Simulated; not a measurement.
BH2S2F: several calculations on one system

## 1. Relaxation

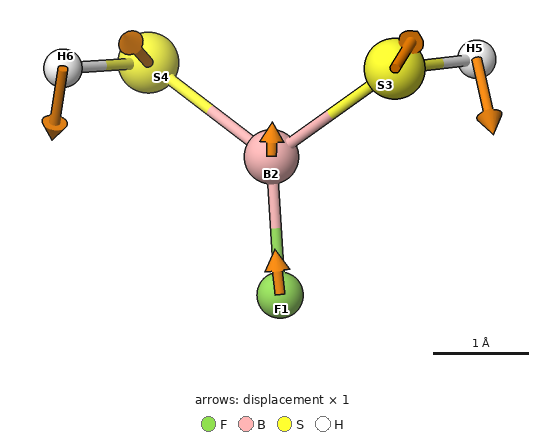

This is a relaxation of BH2S2F. The starting structure is drawn; orange arrows show the displacements, at their true length. The two geometries are superimposed by the best rigid fit.

Style: ball-and-stick. Shown face on.

The run was meant to prepare an end point of a later path (torsion) calculation, from a guessed geometry; whether the relaxed structure still is that end point isn't judged here.

Level of theory: RKS PBE-D4/def2-SVP. (no spin polarisation; force threshold 0.015 eV/Å; at most 40 steps)

Q: What did the optimiser do to the structure, and how much energy did it gain?

A: The energy falls by 141.0 kJ/mol in 12 geometry steps. Largest force component: 2.9 eV/Å at the start, 0.01 eV/Å at the end. The largest moves after the best rigid fit, 0.95 Å, are those of H5 and H6. Largest moves by element: H 0.95 Å, S 0.83 Å, F 0.50 Å, B 0.38 Å. Near-neighbour distances that change, for instance: F1–B2 1.460 → 1.342 Å, S4–H6 1.437 → 1.362 Å, S3–H5 1.428 → 1.363 Å, B2–S3 1.855 → 1.818 Å. Among the angles between lasting bonds that change: F1–B2–S4 124.0° → 120.7°, F1–B2–S3 118.6° → 120.7°. Among other motions, groups turn about B2–S3 by about 90°, B2–S4 by about 90°.

## 2. Relaxation

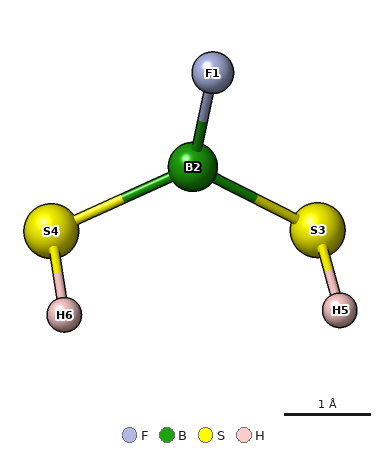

Starting structure of BH2S2F. The picture is a ball-and-stick view, seen at a tilt.

The run was meant to prepare an end point of a later path (torsion) calculation, from a guessed geometry; whether the relaxed structure still is that end point isn't judged here.

The calculation used RKS PBE-D4/def2-SVP.

The input:
```yaml
crystal:
  periodic: [false, false, false]
  atoms:
    - { symbol: F, position_ang: [-0.5857, -1.0438, 1.4252] }
    - { symbol: B, position_ang: [-0.1461, -0.2226, 0.3004] }
    - { symbol: S, position_ang: [1.6015, 0.4003, 0.2845] }
    - { symbol: S, position_ang: [-1.2041, 0.1879, -1.1485] }
    - { symbol: H, position_ang: [2.0924, -0.7711, -0.3677] }
    - { symbol: H, position_ang: [-0.78683, -0.97272, -1.88646] }
basis:
  gaussian: { orbitals: def2-SVP }
hamiltonian:
  xc: pbe
  dispersion: d4
relax:
  f_tol: 0.015
  max_steps: 40
```

Command:
```bash
dft run input.yaml --threads 1 --pin off --max-ram 2048MiB --backend cpu --events-out ev --progress --plain --runs-dir out
```

Predict the outcome.

After 11 geometry steps the energy has fallen by 1.436 eV. The largest force component goes from 2.9 to 0.0091 eV/Å. The atom that moves furthest after the best rigid fit is H5 (0.73 Å). By element the largest moves are H 0.73 Å, S 0.72 Å, F 0.69 Å, B 0.22 Å. Near-neighbour distances that change, for instance: F1–B2 1.460 → 1.339 Å, S4–H6 1.437 → 1.360 Å, S3–H5 1.428 → 1.360 Å, B2–S3 1.855 → 1.822 Å. Bond angles that change, for instance: S3–B2–S4 117.4° → 128.5°, F1–B2–S4 124.0° → 115.8°, B2–S3–H5 93.0° → 97.0°. Among other motions, groups turn about B2–S3 by about 90°, B2–S4 by about 90°. The run took about 24 core-seconds on a shared host.

Final geometry:

```xyz
6

F    -0.7770   -0.4094    1.6160
B    -0.1704   -0.4059    0.4218
S     1.6472   -0.2901    0.4578
S    -1.2710   -0.5169   -1.0255
H     1.8414   -0.3284   -0.8875
H    -0.2990   -0.4713   -1.9751
```

The end point in the same view:

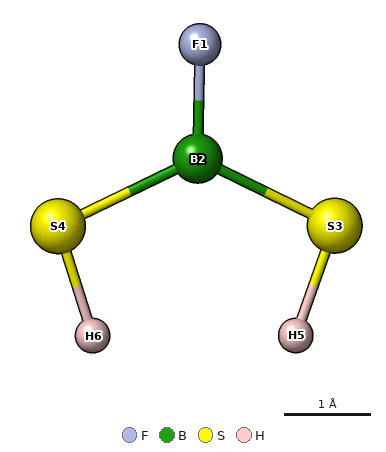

## 3. Path

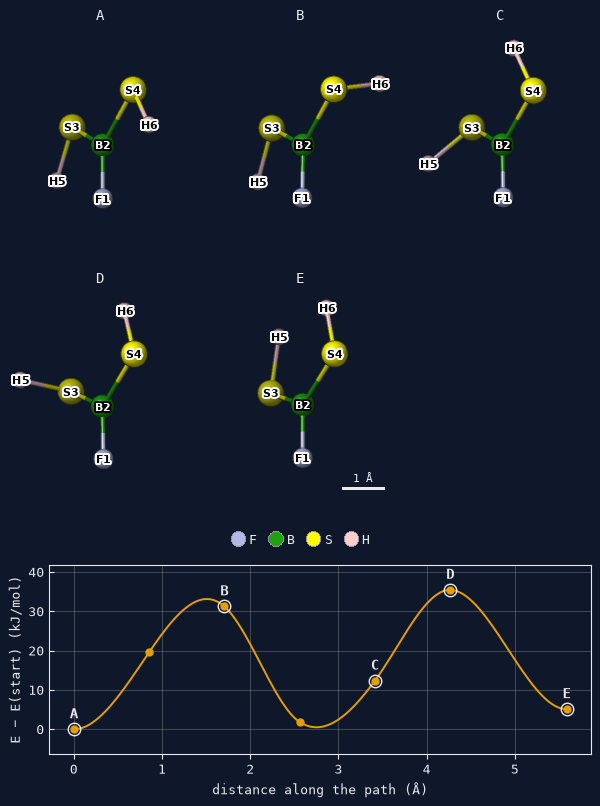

NEB run on BH2S2F. Images are numbered from 0 (start) to 6 (end). Frames A to E are images 0, 2, 4, 5, 6. A ball-and-stick model, seen from a free direction.

The calculation used RKS PBE-D4/def2-SVP. Run with 5 movable images; climbing image; force threshold 0.05 eV/Å; iteration limit 60; starting path through a guess of the saddle point.

Question: Read off the barrier and say what moves.

Answer: Forward barrier 35.5 kJ/mol, backward barrier 30.4 kJ/mol, with image 5 at the top; the reaction energy is +5.1 kJ/mol. The profile has 2 maxima (images 2, 5) with a dip at image 3 (+1.9 kJ/mol), so the process runs in steps. The path has more than one stage, and so few images may leave a stage unresolved. No bond forms or breaks between the ends. Bond angles that change up to the highest image, for instance: S3–B2–S4 118.5° → 124.1°, F1–B2–S4 120.7° → 116.1°. The band converged in 18 iterations. The largest component of the band force went from 290 to 0.024 eV/Å. The climbing image converged on the top of the path. Its vibrational analysis gives one imaginary mode (341i cm⁻¹), as a transition state must have.
